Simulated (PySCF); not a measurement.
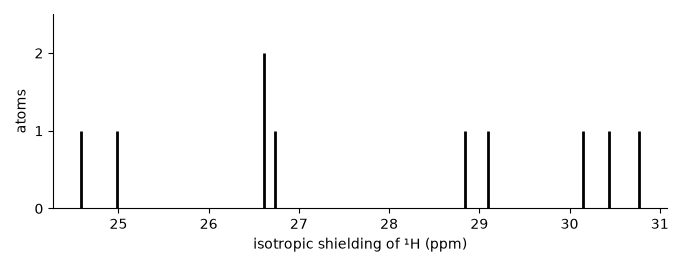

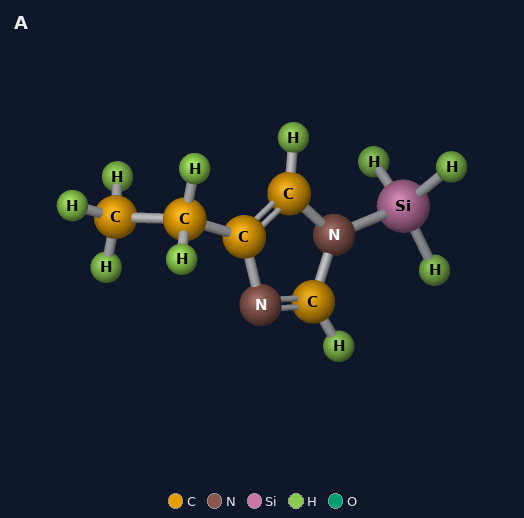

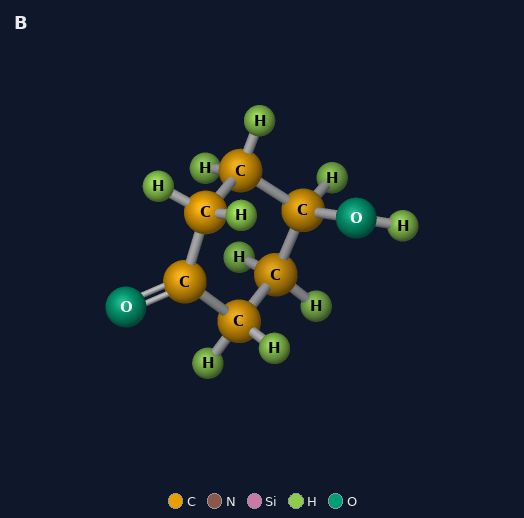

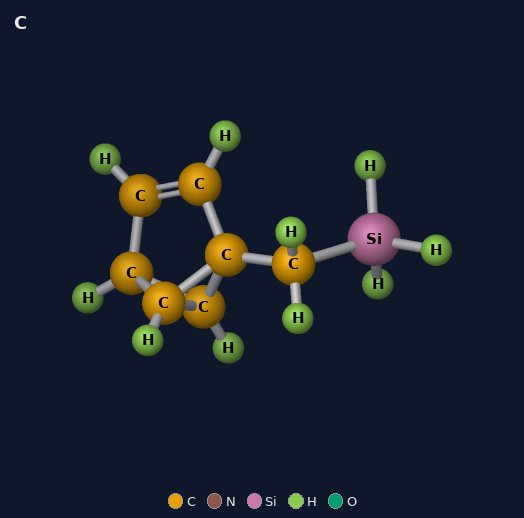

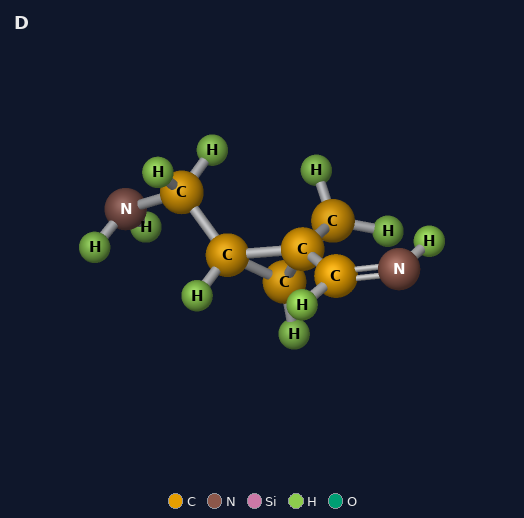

The sticks are computed shieldings of one of the molecules, for one fixed geometry (GFN2-xTB) with near-equal lines merged to their mean. Low shielding means a high chemical shift. Method: GIAO PBE0/pcSseg-1 NMR shielding, non-relativistic, gas phase (PySCF 2.14.0).

### Match the spectrum to a structure.

A, `CCc1cn([SiH3])cn1`. Its 10 H atoms give lines at 24.59, 24.99, 26.61 (2 atoms), 26.74, 28.84, 29.09, 30.15, 30.43, 30.77 ppm.

The geometry is semi-empirical. Around Si such bond lengths and angles can be off by a tenth of an ångström or more and by several degrees, and values that hang on the shape move with them.

Time and hardware: 4 timed runs behind this (PBE0/pcSseg-1 NMR shielding; inputs of 18 atoms) needed 25 to 32 s of wall time each, on one thread of Arm Neoverse V1 or Arm Neoverse V2. The hosts were shared with other jobs.
